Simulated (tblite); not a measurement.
Run report: C3H6FGa, geometry relaxation

- system: C3H6FGa, SMILES C[C]([GaH2])=CF
- method: GFN1-xTB, R-SCC (tblite 0.8.0)

The geometry comes from this level: GFN2-xTB.

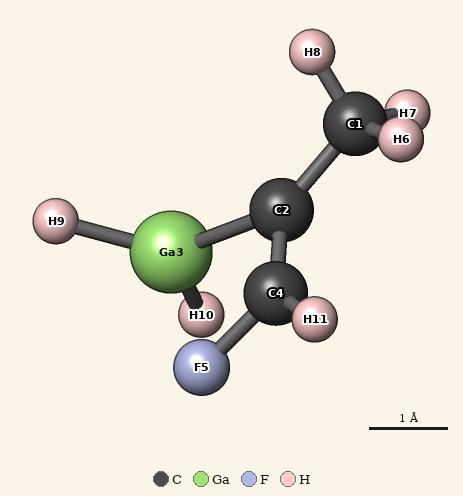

**Figure 1.** The structure as given in the input (ball-and-stick view, seen at a tilt; atoms are numbered from 1 in the order of the input). Sticks mark near contacts.

The input (script.py):
```python
import json
import numpy as np
from tblite.interface import Calculator
from tblite.interface import symbols_to_numbers
from scipy.optimize import minimize

symbols = list(map(str, np.loadtxt("input.xyz", skiprows=2, usecols=0, dtype=str, ndmin=1)))
numbers = np.array(symbols_to_numbers(symbols))
positions = np.loadtxt("input.xyz", skiprows=2, usecols=(1, 2, 3), ndmin=2) / 0.529177210903

calc = Calculator("GFN1-xTB", numbers, positions, charge=0, uhf=0)
calc.set("verbosity", 0)
calc.set("accuracy", 0.01)
last, frames, energies, grads = [None], [], [], []

def fun(x):
    calc.update(x.reshape(-1, 3))
    last[0] = calc.singlepoint(last[0])
    return float(last[0].get('energy')), last[0].get('gradient').ravel()

def show(x):
    e, g = fun(x)
    frames.append(x.reshape(-1, 3).tolist())
    energies.append(e)
    grads.append(g.reshape(-1, 3).tolist())
    print(f"{len(energies) - 1:4d} {e:16.9f} {np.abs(g).max():12.3e} {np.linalg.norm(g):12.3e}")

print("step      energy/Eh       max grad     grad norm")
show(positions.ravel())
opt = minimize(fun, positions.ravel(), jac=True, method="BFGS", callback=show, options={"gtol": 3e-05, "maxiter": 500})
print("converged:", opt.success, "-", opt.message)
fun(opt.x)
wfn = last[0]
final = opt.x.reshape(-1, 3)
print("final geometry (angstrom)")
for s, p in zip(symbols, final * 0.529177210903):
    print(f"{s:<2} {p[0]:12.6f} {p[1]:12.6f} {p[2]:12.6f}")
print(f"E(total): {wfn.get('energy') * 2625.4996:.8f} kJ/mol")
eps = np.atleast_2d(wfn.get("orbital-energies")) * 27.211386
occ = np.atleast_2d(wfn.get("orbital-occupations"))
filled = occ.sum(axis=0) if eps.shape[0] == 1 else occ[0]
homo = np.nonzero(filled > 0.5)[0].max()
print(f"HOMO {eps[0, homo]:.4f} eV")
if homo + 1 < eps.shape[1]:
    print(f"LUMO {eps[0, homo + 1]:.4f} eV, gap {eps[0, homo + 1] - eps[0, homo]:.4f} eV")
mu = wfn.get("dipole") * 2.541746
print(f"Dipole moment: {np.linalg.norm(mu):.4f} D, components " + " ".join(f"{c:.4f}" for c in mu))
q = wfn.get("charges")
print("Charges:", " ".join(f"{s}{i + 1}={c:+.4f}" for i, (s, c) in enumerate(zip(symbols, q))))
out = {k: np.asarray(wfn.get(k)).tolist() for k in ("energy", "gradient", "charges", "dipole", "orbital-energies", "orbital-occupations")}
out.update(symbols=symbols, positions=(positions * 0.529177210903).tolist(), final=final.tolist(), frames=frames, step_energies=energies, grads=grads, success=bool(opt.success))
json.dump(out, open("results.json", "w"))
```

File input.xyz:
```
11

C     -1.269590    -0.360360     1.049680
C     -0.148360    -0.091150     0.097000
Ga     1.177630     1.370100    -0.409160
C      0.248240    -0.993410    -0.784120
F      1.325140    -0.565080    -1.606670
H     -1.686460    -1.358650     0.913600
H     -0.910540    -0.257990     2.073990
H     -2.057150     0.378960     0.903440
H      0.807110     2.426070    -1.495610
H      2.568040     1.450390     0.293510
H     -0.054080    -1.998880    -1.035660
```

Machine: 1 thread of Intel Xeon @ 2.50GHz (Skylake/Cascade Lake), 189 GiB of memory available, shared host.

Launch command:
```bash
python script.py
```

The program's output:
```
step      energy/Eh       max grad     grad norm
   0    -16.002883574    1.187e-02    2.298e-02
   1    -16.003311975    6.363e-03    1.532e-02
   2    -16.003721987    5.133e-03    9.499e-03
   3    -16.003807119    4.091e-03    8.138e-03
   4    -16.003936170    2.298e-03    6.145e-03
   5    -16.004023940    2.023e-03    5.820e-03
   6    -16.004066248    1.984e-03    5.329e-03
   7    -16.004122303    1.403e-03    4.380e-03
   8    -16.004152898    1.345e-03    3.750e-03
   9    -16.004175902    1.037e-03    3.041e-03
  10    -16.004188947    1.113e-03    2.586e-03
  11    -16.004201137    1.066e-03    2.613e-03
  12    -16.004215922    1.476e-03    3.066e-03
  13    -16.004234445    1.636e-03    3.357e-03
  14    -16.004251575    1.188e-03    2.920e-03
  15    -16.004263594    9.732e-04    2.288e-03
  16    -16.004272362    9.325e-04    2.195e-03
  17    -16.004281440    8.906e-04    2.398e-03
  18    -16.004291514    1.081e-03    2.429e-03
  19    -16.004300965    8.431e-04    2.206e-03
  20    -16.004309318    8.271e-04    2.089e-03
  21    -16.004317311    9.109e-04    2.098e-03
  22    -16.004324448    6.964e-04    1.896e-03
  23    -16.004329583    5.474e-04    1.538e-03
  24    -16.004333449    5.591e-04    1.471e-03
  25    -16.004337922    7.775e-04    1.753e-03
  26    -16.004344241    1.008e-03    2.062e-03
  27    -16.004350849    7.844e-04    1.812e-03
  28    -16.004354779    4.602e-04    1.097e-03
  29    -16.004356359    4.191e-04    8.091e-04
  30    -16.004357492    3.447e-04    8.741e-04
  31    -16.004359162    4.458e-04    1.005e-03
  32    -16.004360923    3.729e-04    8.872e-04
  33    -16.004361958    2.575e-04    5.225e-04
  34    -16.004362315    1.735e-04    3.568e-04
  35    -16.004362521    1.436e-04    3.631e-04
  36    -16.004362822    1.527e-04    4.084e-04
  37    -16.004363165    1.501e-04    3.953e-04
  38    -16.004363424    1.355e-04    3.154e-04
  39    -16.004363583    1.217e-04    2.883e-04
  40    -16.004363749    9.788e-05    3.305e-04
  41    -16.004364011    1.479e-04    4.092e-04
  42    -16.004364401    1.971e-04    4.551e-04
  43    -16.004364757    1.821e-04    3.653e-04
  44    -16.004364934    9.177e-05    2.184e-04
  45    -16.004365000    5.727e-05    1.561e-04
  46    -16.004365039    4.693e-05    1.399e-04
  47    -16.004365076    6.130e-05    1.198e-04
  48    -16.004365100    4.308e-05    8.101e-05
  49    -16.004365108    1.650e-05    4.319e-05
converged: True - Optimization terminated successfully.
final geometry (angstrom)
C     -1.238682    -0.343061     1.028613
C     -0.109828    -0.088222     0.059781
Ga     1.159597     1.431861    -0.358305
C      0.247287    -1.027079    -0.801721
F      1.295496    -0.669244    -1.635439
H     -1.666517    -1.342001     0.904199
H     -0.880773    -0.243119     2.056191
H     -2.030936     0.395465     0.883994
H      0.772820     2.450738    -1.458632
H      2.540538     1.469699     0.341777
H     -0.089024    -2.035038    -1.020457
E(total): -42019.45419007 kJ/mol
HOMO -11.5383 eV
LUMO -6.3847 eV, gap 5.1536 eV
Dipole moment: 2.1827 D, components -1.6410 -0.4401 1.3703
Charges: C1=-0.0625 C2=-0.1621 Ga3=+0.3671 C4=+0.1893 F5=-0.2380 H6=+0.0250 H7=+0.0355 H8=+0.0355 H9=-0.1106 H10=-0.1106 H11=+0.0314
```

Trajectory as extended XYZ (Å, eV, eV/Å), 10 of the 50 frames kept, from step=0 to step=49:
```
11
Properties=species:S:1:pos:R:3:forces:R:3 step=0 energy=-435.46065
C    -1.2696   -0.3604    1.0497   -0.0492   0.0207   0.0585
C    -0.1484   -0.0911    0.0970    0.6106   0.3184  -0.4232
Ga    1.1776    1.3701   -0.4092    0.0362   0.3277   0.1469
C     0.2482   -0.9934   -0.7841    0.1770   0.0345  -0.1531
F     1.3251   -0.5651   -1.6067   -0.4921  -0.2165   0.3627
H    -1.6865   -1.3586    0.9136   -0.0740  -0.0927   0.0273
H    -0.9105   -0.2580    2.0740   -0.0137  -0.0279   0.0837
H    -2.0572    0.3790    0.9034   -0.0920   0.0204   0.0094
H     0.8071    2.4261   -1.4956   -0.0247  -0.1580   0.0645
H     2.5680    1.4504    0.2935   -0.1383  -0.0976  -0.0475
H    -0.0541   -1.9989   -1.0357    0.0602  -0.1290  -0.1293
11
Properties=species:S:1:pos:R:3:forces:R:3 step=5 energy=-435.49168
C    -1.2591   -0.3541    1.0425   -0.0875  -0.0001   0.0871
C    -0.1273   -0.0759    0.0848   -0.0084   0.0200   0.0176
Ga    1.1786    1.4082   -0.3892   -0.1040  -0.0084   0.0964
C     0.2480   -0.9974   -0.7859    0.0593  -0.0274  -0.0730
F     1.3047   -0.5871   -1.5989    0.0205  -0.0712  -0.0592
H    -1.6850   -1.3561    0.9141    0.0757   0.0549  -0.0445
H    -0.9126   -0.2613    2.0758    0.0187   0.0099  -0.0405
H    -2.0609    0.3770    0.9040    0.0425  -0.0036  -0.0161
H     0.8020    2.4144   -1.4947   -0.0507   0.0433  -0.0639
H     2.5607    1.4398    0.2926    0.0687  -0.0231   0.0585
H    -0.0490   -2.0075   -1.0453   -0.0349   0.0056   0.0376
11
Properties=species:S:1:pos:R:3:forces:R:3 step=11 energy=-435.49650
C    -1.2567   -0.3503    1.0423    0.0095  -0.0083  -0.0136
C    -0.1241   -0.0766    0.0810    0.0025   0.0201   0.0084
Ga    1.1649    1.4228   -0.3679    0.0335   0.0193  -0.0228
C     0.2520   -0.9989   -0.7906   -0.0228  -0.0172   0.0124
F     1.3045   -0.6068   -1.6095    0.0133  -0.0104  -0.0189
H    -1.6741   -1.3527    0.9053    0.0101   0.0160  -0.0014
H    -0.9076   -0.2589    2.0749    0.0036   0.0080  -0.0476
H    -2.0582    0.3806    0.9009    0.0453  -0.0159  -0.0043
H     0.7914    2.4158   -1.5000   -0.0054  -0.0120   0.0548
H     2.5642    1.4332    0.3020   -0.0548   0.0146   0.0060
H    -0.0565   -2.0084   -1.0384   -0.0348  -0.0142   0.0269
11
Properties=species:S:1:pos:R:3:forces:R:3 step=16 energy=-435.49844
C    -1.2498   -0.3497    1.0359    0.0266   0.0169  -0.0180
C    -0.1180   -0.0743    0.0761    0.0048  -0.0152  -0.0128
Ga    1.1631    1.4291   -0.3629   -0.0027  -0.0288  -0.0132
C     0.2520   -1.0020   -0.7925   -0.0150  -0.0105   0.0097
F     1.3040   -0.6229   -1.6179   -0.0340  -0.0297   0.0166
H    -1.6660   -1.3517    0.8979   -0.0064   0.0019   0.0088
H    -0.9000   -0.2540    2.0659    0.0176  -0.0157   0.0188
H    -2.0470    0.3832    0.8958   -0.0218   0.0072  -0.0200
H     0.7822    2.4174   -1.4878   -0.0102   0.0479  -0.0081
H     2.5527    1.4356    0.3126    0.0277   0.0265   0.0315
H    -0.0732   -2.0109   -1.0231    0.0133  -0.0006  -0.0134
11
Properties=species:S:1:pos:R:3:forces:R:3 step=22 energy=-435.49985
C    -1.2430   -0.3455    1.0314   -0.0358  -0.0125   0.0294
C    -0.1130   -0.0760    0.0701   -0.0024   0.0025   0.0027
Ga    1.1658    1.4300   -0.3652   -0.0033   0.0069   0.0061
C     0.2474   -1.0113   -0.7930    0.0206  -0.0076  -0.0247
F     1.2970   -0.6456   -1.6237    0.0121  -0.0096  -0.0169
H    -1.6607   -1.3481    0.8950   -0.0007   0.0205   0.0109
H    -0.8891   -0.2540    2.0619   -0.0235   0.0153  -0.0226
H    -2.0421    0.3866    0.8862    0.0239  -0.0120   0.0250
H     0.7731    2.4338   -1.4768    0.0180   0.0088   0.0113
H     2.5490    1.4486    0.3302   -0.0027   0.0205  -0.0094
H    -0.0845   -2.0186   -1.0160   -0.0061  -0.0327  -0.0117
11
Properties=species:S:1:pos:R:3:forces:R:3 step=27 energy=-435.50057
C    -1.2419   -0.3449    1.0308    0.0403   0.0079  -0.0363
C    -0.1111   -0.0813    0.0648    0.0016  -0.0224  -0.0124
Ga    1.1656    1.4321   -0.3640   -0.0182  -0.0060   0.0161
C     0.2472   -1.0198   -0.7976   -0.0183  -0.0059   0.0144
F     1.2960   -0.6605   -1.6310   -0.0064  -0.0035   0.0041
H    -1.6617   -1.3453    0.8975   -0.0191  -0.0221   0.0076
H    -0.8890   -0.2493    2.0596    0.0171   0.0026   0.0197
H    -2.0379    0.3887    0.8883   -0.0142   0.0203  -0.0108
H     0.7749    2.4462   -1.4678    0.0105  -0.0043   0.0078
H     2.5471    1.4628    0.3361   -0.0086   0.0056  -0.0106
H    -0.0893   -2.0286   -1.0166    0.0151   0.0279   0.0004
11
Properties=species:S:1:pos:R:3:forces:R:3 step=33 energy=-435.50088
C    -1.2393   -0.3440    1.0286   -0.0050  -0.0014   0.0050
C    -0.1097   -0.0852    0.0615    0.0000   0.0020  -0.0004
Ga    1.1611    1.4332   -0.3589   -0.0024  -0.0005   0.0007
C     0.2465   -1.0247   -0.7996    0.0049  -0.0020  -0.0056
F     1.2942   -0.6706   -1.6349    0.0024   0.0093   0.0028
H    -1.6634   -1.3442    0.8999   -0.0017   0.0074   0.0051
H    -0.8835   -0.2466    2.0573   -0.0005   0.0025  -0.0072
H    -2.0340    0.3922    0.8848    0.0082  -0.0028   0.0004
H     0.7766    2.4512   -1.4606   -0.0048   0.0013  -0.0028
H     2.5431    1.4707    0.3382    0.0033  -0.0025   0.0051
H    -0.0916   -2.0321   -1.0162   -0.0044  -0.0132  -0.0032
11
Properties=species:S:1:pos:R:3:forces:R:3 step=38 energy=-435.50092
C    -1.2393   -0.3441    1.0287    0.0013   0.0009  -0.0013
C    -0.1100   -0.0864    0.0609   -0.0006  -0.0037  -0.0002
Ga    1.1604    1.4330   -0.3585    0.0027  -0.0010  -0.0017
C     0.2467   -1.0258   -0.8003   -0.0006   0.0005   0.0004
F     1.2947   -0.6688   -1.6343   -0.0003  -0.0041  -0.0021
H    -1.6650   -1.3436    0.9017   -0.0011  -0.0016   0.0007
H    -0.8827   -0.2458    2.0567    0.0014   0.0032   0.0019
H    -2.0329    0.3928    0.8844   -0.0006   0.0045   0.0009
H     0.7763    2.4515   -1.4604   -0.0044  -0.0025   0.0019
H     2.5431    1.4709    0.3387   -0.0047  -0.0030   0.0025
H    -0.0913   -2.0338   -1.0175    0.0070   0.0068  -0.0030
11
Properties=species:S:1:pos:R:3:forces:R:3 step=44 energy=-435.50096
C    -1.2388   -0.3434    1.0285    0.0014   0.0031   0.0008
C    -0.1099   -0.0882    0.0599    0.0016   0.0034  -0.0010
Ga    1.1598    1.4323   -0.3582   -0.0035  -0.0031  -0.0005
C     0.2472   -1.0270   -0.8016    0.0008  -0.0002  -0.0003
F     1.2953   -0.6696   -1.6354    0.0026   0.0020  -0.0015
H    -1.6666   -1.3425    0.9041    0.0019   0.0035  -0.0003
H    -0.8807   -0.2431    2.0559   -0.0010  -0.0017   0.0022
H    -2.0308    0.3954    0.8839   -0.0022  -0.0011   0.0000
H     0.7730    2.4510   -1.4588    0.0006  -0.0014   0.0017
H     2.5408    1.4698    0.3417   -0.0005   0.0003   0.0000
H    -0.0893   -2.0348   -1.0200   -0.0017  -0.0047  -0.0012
11
Properties=species:S:1:pos:R:3:forces:R:3 step=49 energy=-435.50096
C    -1.2387   -0.3431    1.0286   -0.0005  -0.0001   0.0003
C    -0.1098   -0.0882    0.0598   -0.0005  -0.0008   0.0002
Ga    1.1596    1.4319   -0.3583    0.0005   0.0000   0.0003
C     0.2473   -1.0271   -0.8017    0.0001  -0.0002  -0.0003
F     1.2955   -0.6692   -1.6354   -0.0007   0.0000   0.0006
H    -1.6665   -1.3420    0.9042    0.0008   0.0003  -0.0006
H    -0.8808   -0.2431    2.0562   -0.0001   0.0004  -0.0004
H    -2.0309    0.3955    0.8840    0.0005   0.0001   0.0003
H     0.7728    2.4507   -1.4586    0.0000   0.0001  -0.0002
H     2.5405    1.4697    0.3418   -0.0004   0.0001  -0.0001
H    -0.0890   -2.0350   -1.0205    0.0003   0.0002  -0.0002
```

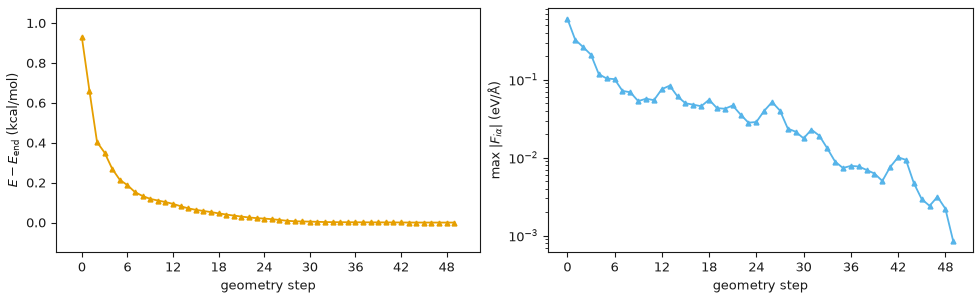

**Figure 2.** Progress of the relaxation, step by step (steps are counted from 0).

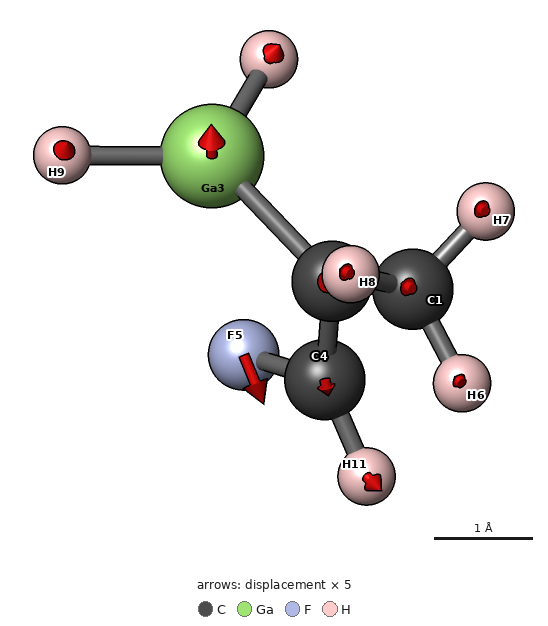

**Figure 3.** The starting structure with the displacements as red arrows, magnified 5 times (ball-and-stick view, seen at a tilt). The two geometries are laid on each other by the best rigid fit. The energy falls by 0.93 kcal/mol in 49 geometry steps. The largest force component goes from 0.61 to 0.00085 eV/Å. The atom that moves furthest after the best rigid fit is F5 (0.11 Å). By element the largest moves are F 0.11 Å, Ga 0.08 Å, H 0.06 Å, C 0.05 Å. Among the contacts that change: C4–F5 1.421 → 1.386 Å, C1–C2 1.496 → 1.509 Å, C2–Ga3 2.037 → 2.024 Å, Ga3–H10 1.560 → 1.549 Å. Among the angles that change: Ga3–C2–C4 97.4° → 103.2°, C1–C2–Ga3 140.8° → 136.8°, H9–Ga3–H10 119.4° → 121.9°. (Atoms are counted from 1 in the order of the input.)

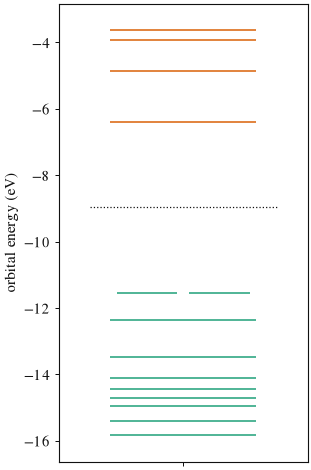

**Figure 4.** Orbital energies near the frontier; the dotted line parts filled from empty levels, and levels within 0.02 eV of each other stand side by side. Highest filled −11.54 eV, lowest empty −6.38 eV, 5.16 eV apart.

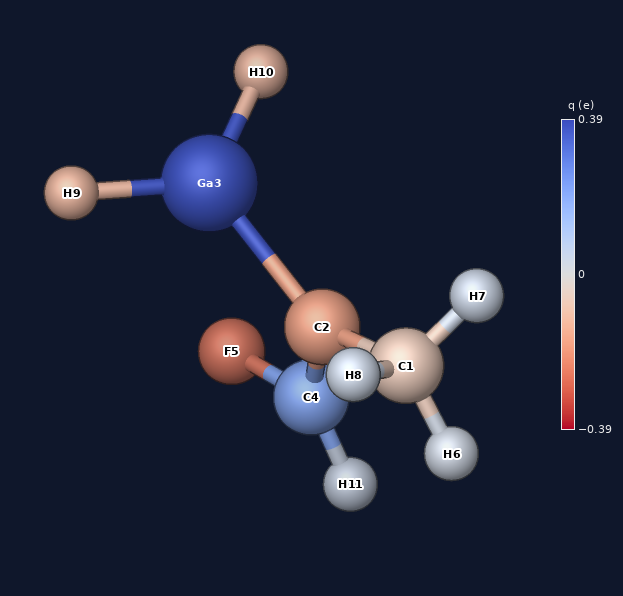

**Figure 5.** Mulliken charges, as the colour of each atom (ball-and-stick view, seen at a tilt; atoms are numbered from 1 in the order of the input). By element: C −0.16 to +0.19, Ga +0.37, F −0.24 and H −0.11 to +0.04 e.

Summary:

- outcome: converged
- total energy: −16.004365 hartree
- basis functions: 37
- largest force: 0.001 eV/Å
- HOMO: −11.54 eV
- LUMO: −6.38 eV
- dipole moment: 2.18 D
- wall time: 2.1 s
- peak memory: 0.085 GiB
